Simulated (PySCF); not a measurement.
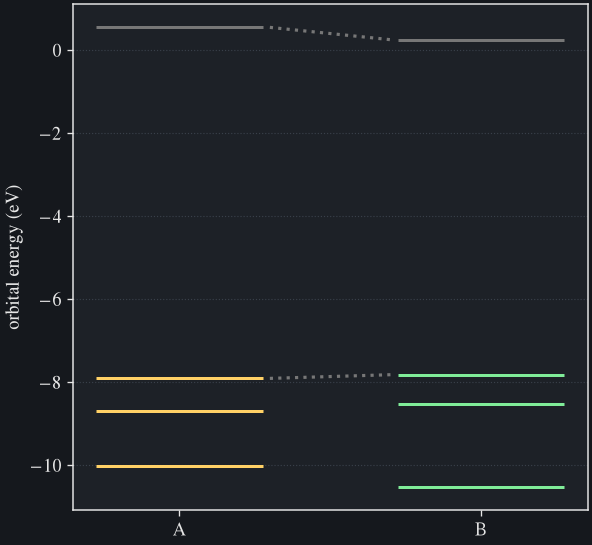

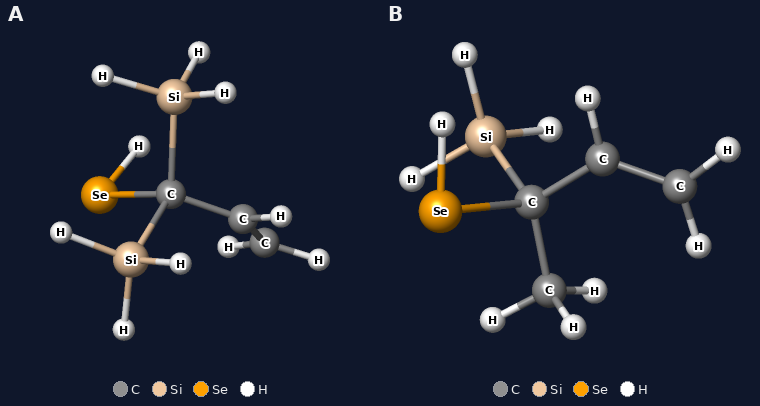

Related molecules: A is C₃H₁₀SeSi₂, SMILES C=CC([SiH3])([SiH3])[SeH]; B is C₄H₁₀SeSi, SMILES C=C[C@](C)([SiH3])[SeH]. Frontier orbital energies, CAM-B3LYP/def2-SVPD, PySCF 2.14.0, at a GFN2-xTB geometry (no frequency check); drawn are at most three filled levels and, in grey, the LUMO with any level within 0.03 eV of it; dotted lines join the HOMOs and the LUMOs.

**What does the change do to the frontier levels?**

From A to B the HOMO rises by 0.09 eV and the LUMO falls by 0.30 eV, so the separation goes from 8.46 to 8.07 eV.

Caveats, for all or some of the runs: empty levels above zero depend strongly on the basis; one conformer of a flexible molecule; spin-orbit coupling is left out, and with Se it can shift these levels and split any degenerate set; the tight-binding geometry is rougher than a DFT one and adds to the error.

Of two timed runs behind this (TDDFT CAM-B3LYP/def2-SVPD; inputs of 16 atoms), the shorter took 1.7 min of wall time and the longer 2 min, on one thread of Arm Neoverse N1. The hosts were shared, so the times are rough.
